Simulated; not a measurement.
# GaAsCl: single-point calculation (part 1 of 3)

- system: GaAsCl (slab, 3 atoms in the cell)
- method: DFT PBE+D3(BJ), scalar-relativistic, plane waves, PAW, PAW set soft_1, spin-polarised

Figures and captions count atoms from 1; the log counts them from 0 in places.

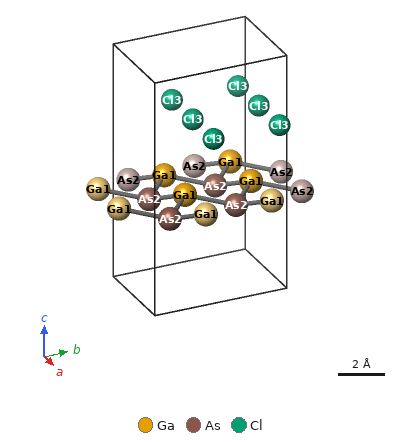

**Figure 1.** The input geometry (ball-and-stick view of the 2 × 2 repeat of the cell, with the vacuum cut short, seen slightly off an axis; neighbours outside the cell are drawn fainter; atoms are numbered from 1 in the order of the input).

**The input**
```yaml
crystal:
  lattice:
    - [4.0241507487, 0.0, 0.0]
    - [-2.0120753743, 3.485016777, 0.0]
    - [0.0, 0.0, 17.5876032423]
  atoms:
    - { symbol: Ga, position: [0.3333333333, 0.6666666667, 0.2608430028] }
    - { symbol: As, position: [0.6666666667, 0.3333333333, 0.2274329222] }
    - { symbol: Cl, position: [1.0, 0.8888888889, 0.4314176945], spin: 1.0 }
basis:
  ecutwfc: 420
kpoints:
  mp_grid: { grid: [9, 9, 1] }
hamiltonian:
  xc: pbe
  pseudopotentials: { kind: paw, paw: { folder: soft_1 } }
  dispersion: d3bj
scf:
  occupations: { method: gaussian, width: 0.05 }
output:
  forces: true
  eigenvalues: true
  populations: true
  write_density: true
  write_potential: true
  elf: true
  volumetric_format: npy
magnetization:
  spin_polarized: true
efield:
  axis: 3
  dipole_correction: true
  ramp_width: 0.04
```

Launch command:
```bash
dft run input.yaml --threads 1 --pin off --max-ram 3072MiB --backend cpu --events-out ev --progress --plain --runs-dir out
```

**Output**
```
Engine: dft, aarch64-unknown-linux-gnu
Pseudopotentials: kind: paw
Pseudopotential: Ga, paw, valence charge 13, recommended cutoff 420 eV (normal), [file]
Pseudopotential: As, paw, valence charge 15, recommended cutoff 420 eV (normal), [file]
Pseudopotential: Cl, paw, valence charge 7, recommended cutoff 420 eV (normal), [file]
Functional definition: PBE
  parameter kappa = 0.804
  parameter beta = 0.06672455060314922
  exchange = pbe_x(kappa = kappa, mu = beta*pi^2/3)
  correlation = pbe_c(beta = beta)
Crystal: 3 atoms, lattice volume = 246.653 Å³
Basis set: ecut = 420 eV, 4883 PW (Γ), exchange–correlation on 54×54×240 points (8 copies of the dense FFT grid, shifted against one another)
Bands: 22, of which v1, the nominal top of the filled ones, is band 18 counted from 1 (17 counted from 0)
Symmetry: 1 space group operations
k-points: 41 of 81 (time reversal used)
Non-local potential: Ga, projectors of the file, l = 0: 2, l = 1: 2, l = 2: 3, l = 3: 1
Non-local potential: As, projectors of the file, l = 0: 2, l = 1: 2, l = 2: 3, l = 3: 1
Non-local potential: Cl, projectors of the file, l = 0: 2, l = 1: 2, l = 2: 1
PAW form: soft (Blöchl's): semilocal exchange-correlation on the pseudo side does not see the compensation charge
PAW one-centre angular grid: Ga, 590 points (default); XC on 64 Gauss nodes
PAW one-centre angular grid: As, 590 points (default); XC on 64 Gauss nodes
PAW one-centre angular grid: Cl, 110 points (default); XC on 64 Gauss nodes
Starting moments: Σ|m| = 1 μB on 1 of 3 sites
Initial wavefunctions: pseudopotential atomic-orbital guess
Functional: x = pbe(κ = 0.804, μ = 0.2195149727645171), c = pbe(β = 0.06672455060314922)
```

Timing: the PBE+D3(BJ) single point behind this (3 atoms in its input) needed 2.2 min (wall time) on one thread of Arm Neoverse V2, with a peak memory of 0.64 GiB. The host was shared, and the program was a development build.
